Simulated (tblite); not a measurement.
# C2H8AsGa: frequency calculation

- system: C2H8AsGa
- method: GFN1-xTB, R-SCC (tblite 0.8.0)

The geometry was optimised with GFN1-xTB.

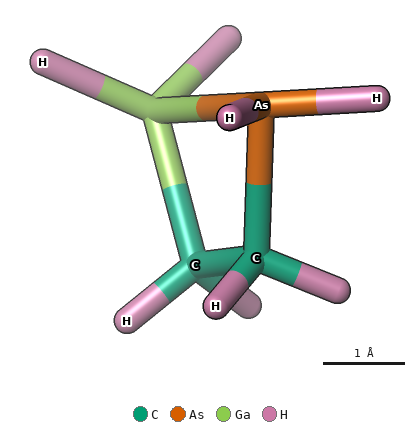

**Figure 1.** The input geometry (stick view, seen at a tilt). Sticks mark near contacts.

Input file (xtb_job.py):
```python
import json
import numpy as np
from tblite.interface import Calculator
from tblite.interface import symbols_to_numbers
from ase.data import atomic_masses

symbols = list(map(str, np.loadtxt("geom.xyz", skiprows=2, usecols=0, dtype=str, ndmin=1)))
numbers = np.array(symbols_to_numbers(symbols))
positions = np.loadtxt("geom.xyz", skiprows=2, usecols=(1, 2, 3), ndmin=2) / 0.52917721

calc = Calculator("GFN1-xTB", numbers, positions, charge=0, uhf=0)
calc.set("verbosity", 0)
calc.set("accuracy", 0.01)
res = calc.singlepoint()
h = 0.005  # bohr
n = positions.size
H, D = np.zeros((n, n)), np.zeros((n, 3))
for a in range(n):
    g, d = [], []
    for sign in (1, -1):
        x = positions.ravel().copy()
        x[a] += sign * h
        calc.update(x.reshape(-1, 3))
        y = calc.singlepoint()
        g.append(y.get('gradient').ravel())
        d.append(y.get('dipole'))
    H[a], D[a] = (g[0] - g[1]) / (2 * h), (d[0] - d[1]) / (2 * h)
mass = np.repeat(atomic_masses[numbers], 3)
H = (H + H.T) / 2 / np.sqrt(np.outer(mass, mass))
# project out translations and rotations
com = positions - atomic_masses[numbers] @ positions / atomic_masses[numbers].sum()
T = [np.tile(v, len(numbers)) for v in np.eye(3)] + [np.cross(com, v).ravel() for v in np.eye(3)]
U, sv, _ = np.linalg.svd((np.array(T) * np.sqrt(mass)).T)
Q = U[:, (sv > 1e-3 * sv.max()).sum():]
w, V = np.linalg.eigh(Q.T @ H @ Q)
freq = np.sign(w) * np.sqrt(np.abs(w)) * 5140.487
inten = (((Q @ V).T / np.sqrt(mass)) @ D) ** 2
inten = inten.sum(axis=1) * 974.88
print(f"E = {res.get('energy'):.8f} Eh, max gradient {np.abs(res.get('gradient')).max():.2e} Eh/bohr")
print("mode   frequency/cm^-1   IR/(km/mol)")
for i, (v, s) in enumerate(zip(freq, inten), 1):
    print(f"{i:4d} {v:14.2f} {s:14.3f}")
zpe = freq[freq > 0].sum() / 2 / 219474.63
print(f"imaginary modes: {(freq < -10).sum()}, zero-point energy {zpe:.6f} Eh = {zpe * 2625.4996:.4f} kJ/mol")
out = {k: np.asarray(res.get(k)).tolist() for k in ("energy", "gradient", "charges", "dipole", "orbital-energies", "orbital-occupations")}
out.update(symbols=symbols, positions=(positions * 0.529177210903).tolist(), frequencies=freq.tolist(), intensities=inten.tolist(), zpe=zpe)
json.dump(out, open("results.json", "w"))
```

File geom.xyz:
```
12

C     -1.016202     0.421426    -0.667212
C      0.339918     1.017194    -0.187152
As     1.318263    -0.385824     0.802656
Ga    -1.027041    -1.505719     0.009437
H     -1.070464     0.530333    -1.759106
H     -1.825190     1.055422    -0.279192
H      0.925061     1.367863    -1.039130
H      0.169989     1.889456     0.446487
H      1.721268     0.412360     1.985946
H      2.652550    -0.215367     0.177731
H     -0.522733    -2.694584    -0.877218
H     -1.665419    -1.892560     1.386764
```

Run as:
```bash
python xtb_job.py
```

What the program printed:
```
E = -12.20066055 Eh, max gradient 8.30e-05 Eh/bohr
mode   frequency/cm^-1   IR/(km/mol)
   1        -113.81          1.112
   2          70.58          1.976
   3         131.84         15.108
   4         256.06          1.649
   5         336.96         50.468
   6         394.75          0.717
   7         525.42        174.836
   8         530.20        377.737
   9         592.14         42.224
  10         615.87         29.085
  11         635.22        180.270
  12         722.97         18.855
  13         755.96        494.663
  14         796.95         13.218
  15         986.97          0.748
  16        1037.51        155.706
  17        1048.85         34.598
  18        1142.81          5.542
  19        1201.77          0.854
  20        1210.67         10.982
  21        1423.79          7.104
  22        1446.03          6.414
  23        1839.81        699.846
  24        1844.28        379.525
  25        2065.43        628.533
  26        2100.00        687.983
  27        2935.23         39.730
  28        2945.90         38.423
  29        2998.55         51.900
  30        3016.58         42.229
imaginary modes: 1, zero-point energy 0.081123 Eh = 212.9895 kJ/mol
```

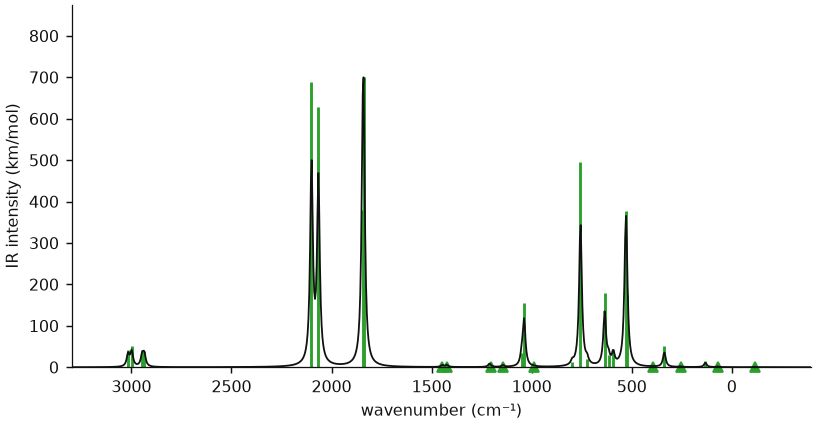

**Figure 2.** Harmonic infrared spectrum, unscaled: sticks (degenerate modes added up, dark ones marked on the axis) with a Lorentzian envelope of 16 cm⁻¹ full width, scaled to the tallest stick; imaginary modes are drawn at negative wavenumbers. 30 modes from 114i to 3017 cm⁻¹, 1 imaginary beyond 8i (114i cm⁻¹): a first-order saddle point, if the geometry is stationary. The strongest line is at 1840 cm⁻¹ (700 km/mol).

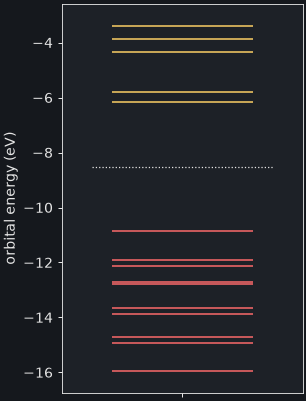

**Figure 3.** Orbital energies near the frontier; the dotted line parts filled from empty levels, and levels within 0.02 eV of each other stand side by side. Highest filled −10.87 eV, lowest empty −6.17 eV, 4.70 eV apart.

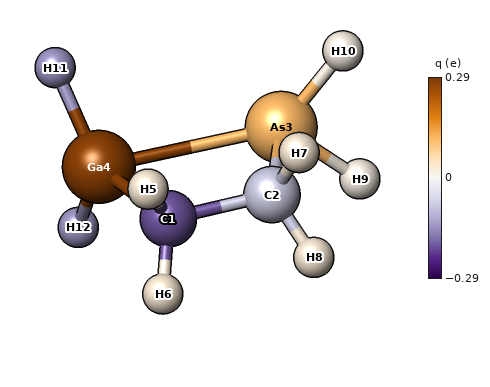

**Figure 4.** Mulliken charges, as the colour of each atom (ball-and-stick view, seen at a tilt; atoms are numbered from 1 in the order of the input). By element: C −0.19 to −0.07, As +0.11, Ga +0.27 and H −0.13 to +0.03 e.

Results in brief:

| quantity | value |
| --- | --- |
| outcome | converged |
| total energy | −12.200661 hartree |
| basis functions | 42 |
| largest force | 0.006 eV/Å |
| HOMO | −10.87 eV |
| LUMO | −6.17 eV |
| zero-point energy | 0.081123 hartree |
| dipole moment | 2.95 D |
| wavenumbers, lowest and highest | 114i and 3017 cm⁻¹ |
| hardware | 1 thread of Arm Neoverse V2, 128 GiB of memory available, shared host |
| wall time | 0.56 s |
| peak memory | 0.071 GiB |
